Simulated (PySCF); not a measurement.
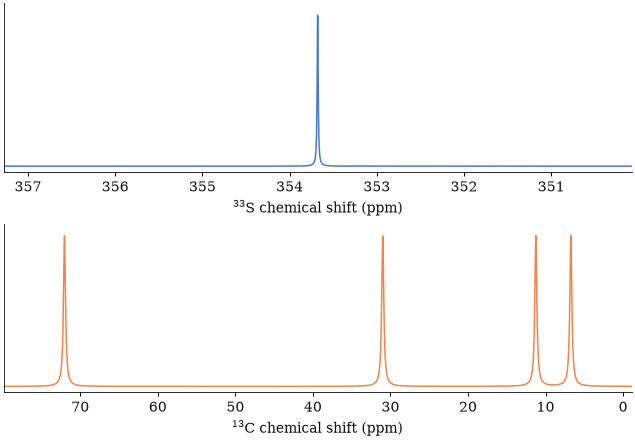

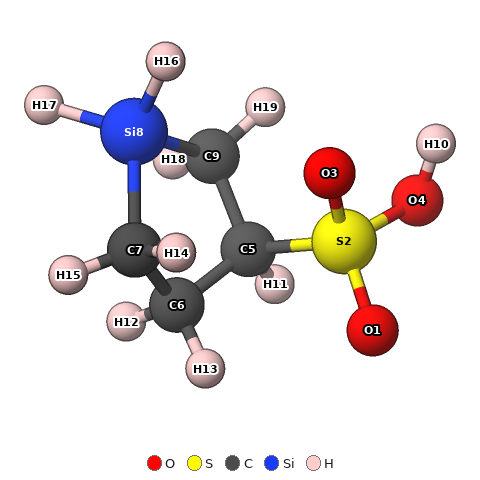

Spectrum and numbered structure of C₄H₁₀O₃SSi, SMILES O=S(=O)(O)[C@H]1CC[SiH2]C1. GIAO shifts, PBE0/pcSseg-1 (IEF-PCM dimethylsulfoxide) with PySCF 2.14.0, at a PBE0-D3(BJ)/def2-SVP geometry (no frequency check), against CS₂ for ³³S and TMS for ¹³C computed at the same level. fully decoupled, line heights follow the number of nuclei, widths are arbitrary (no quadrupolar broadening); values of one conformer, averaged over methyl-type rotors and exact or near symmetry; other conformers aren't averaged in.

Q: Where does the ³³S line lie?

A: At 353.7 ppm (S2).

Q: Assign the ¹³C signals to the numbered atoms.

A:
```tsv
δ (ppm)	nuclei	atoms
72.0	1	C5
31.0	1	C6
11.3	1	C9
6.7	1	C7
```

The PBE0/pcSseg-1 NMR shielding run behind this (19 atoms in its input) needed 81 s on one thread of Arm Neoverse N1, with a peak memory of 1.2 GiB. The host was shared, so the time is rough.
